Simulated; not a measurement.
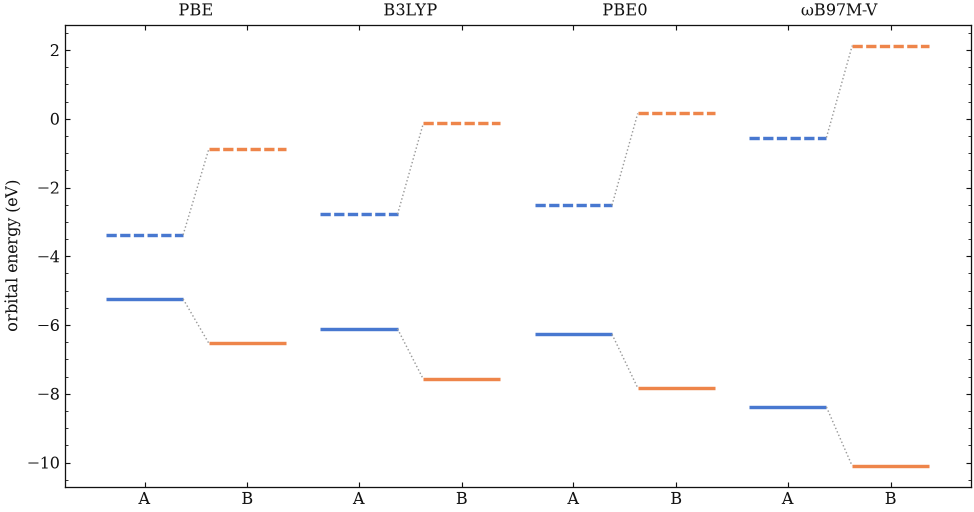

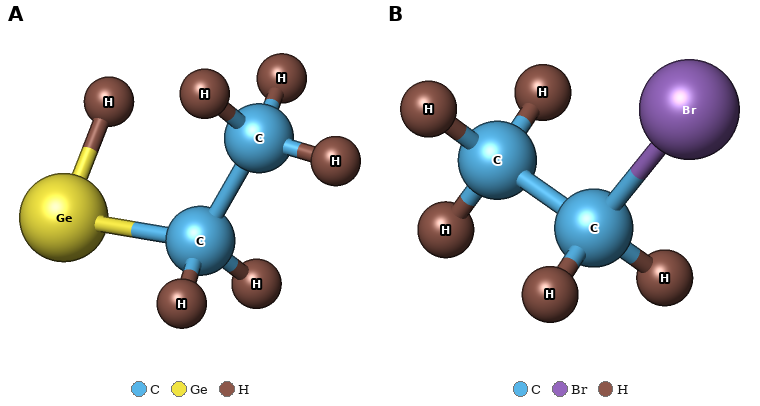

One change: A, C₂H₆Ge (SMILES C[CH2][GeH]), becomes B, C₂H₅Br (SMILES CCBr). GeH on C is replaced by Br. HOMO (solid) and LUMO (dashed) computed in def2-TZVPP at PBE0-D4/def2-TZVP geometries, both minima by their frequencies, gas phase. Empty levels above zero depend strongly on the basis.

**What does the change do to HOMO and LUMO?**

PBE: the HOMO falls by 1.29 eV, the LUMO rises by 2.50 eV, and the separation goes from 1.86 to 5.66 eV. B3LYP: the HOMO falls by 1.46 eV, the LUMO rises by 2.64 eV, and the separation goes from 3.34 to 7.44 eV. PBE0: the HOMO falls by 1.56 eV, the LUMO rises by 2.67 eV, and the separation goes from 3.75 to 7.99 eV. ωB97M-V: the HOMO falls by 1.71 eV, the LUMO rises by 2.67 eV, and the separation goes from 7.84 to 12.23 eV.

**Do the functionals agree on the effect?**

They agree on the direction for both levels; the HOMO shift lies between −1.71 and −1.29 eV and the LUMO shift between 2.50 and 2.67 eV, while the separations themselves differ by up to 6.6 eV between functionals.
